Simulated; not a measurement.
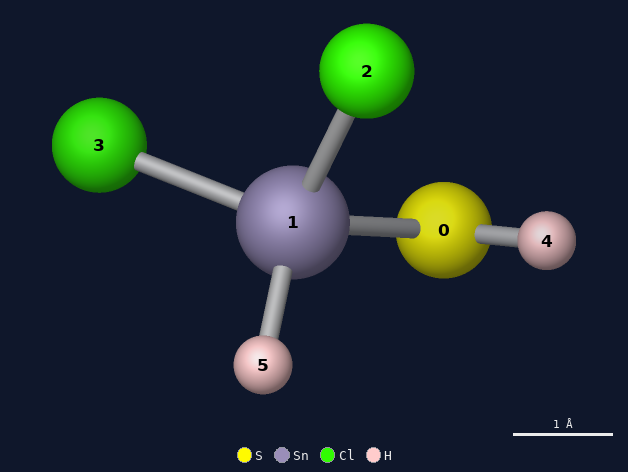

Starting geometry of the run. Atoms are numbered from 0, in the order of the input.

Input:

```yaml
crystal:
  periodic: [false, false, false]
  atoms:
    - {symbol: S, position_ang: [-0.285886, 0.525413, -1.853891]}
    - {symbol: Sn, position_ang: [0.246652, -0.314047, 0.303414]}
    - {symbol: Cl, position_ang: [-1.280104, 0.527948, 1.828044]}
    - {symbol: Cl, position_ang: [-0.050546, -2.599509, 0.168767]}
    - {symbol: H, position_ang: [-0.390337, 1.784643, -1.391624]}
    - {symbol: H, position_ang: [1.802422, 0.011453, 0.899089]}
basis:
  gaussian: {orbitals: def2-SVP}
hamiltonian: {xc: {name: r2SCAN}, dispersion: d4}
md: {timestep: 2 fs, n_steps: 30, ensemble: nvt_langevin, temperature: 1500, initial_velocities: maxwell_boltzmann, friction: 0.01, seed: 376}
```

It was started with:

```sh
dft run in.yaml --threads 2 --pin off --events-out ev --progress --plain --max-ram 32768MiB --backend cpu
```

What the program printed (its end):

```
mean field -41736.03128502 eV, -1533.7708600265 hartree, gradient 8.6e-6 eV, S^2 0.000000; 1 other end points of the search recorded, 0 dependent functions left out
the calculation of the forces begins
reference -41736.03129458 eV, -1533.7708603777 hartree; 37, 37 occupied and 53, 53 virtual orbitals, 1002 factors
md step    30: t =    60.00 fs  T =   812.9 K  F+E_penalty+E_count = -41736.07831466 eV  E_kin = 0.630455 eV  (27 SCF iters, 5 dispersion substeps)
Total energy: -41736.07832422 eV, -1533.7725886850 hartree
Atom 0 at    -0.318650     0.124684    -1.972564 Å, force    -0.291773     0.249676    -0.576937 eV/Å
Atom 1 at     0.179396    -0.268622     0.309485 Å, force     1.502717    -1.115943     0.024893 eV/Å
Atom 2 at    -1.595687     0.536707     1.563769 Å, force    -0.415413    -0.103744     0.293692 eV/Å
Atom 3 at     0.661100    -2.731054     0.191694 Å, force    -0.381200     1.533718     0.402468 eV/Å
Atom 4 at    -1.596636     0.537081    -1.757704 Å, force     0.193701    -0.046196     0.105706 eV/Å
Atom 5 at     1.615302     0.566683     0.927625 Å, force    -0.608033    -0.517511    -0.249821 eV/Å
Dipole moment:    -0.000515     0.458417     0.007632 e Å
```

The run converged.

Run time: the run behind this (6 atoms in its input) took 2.6 min on 2 threads of AMD EPYC 7R13. The host was shared with other jobs. The program was a development build.
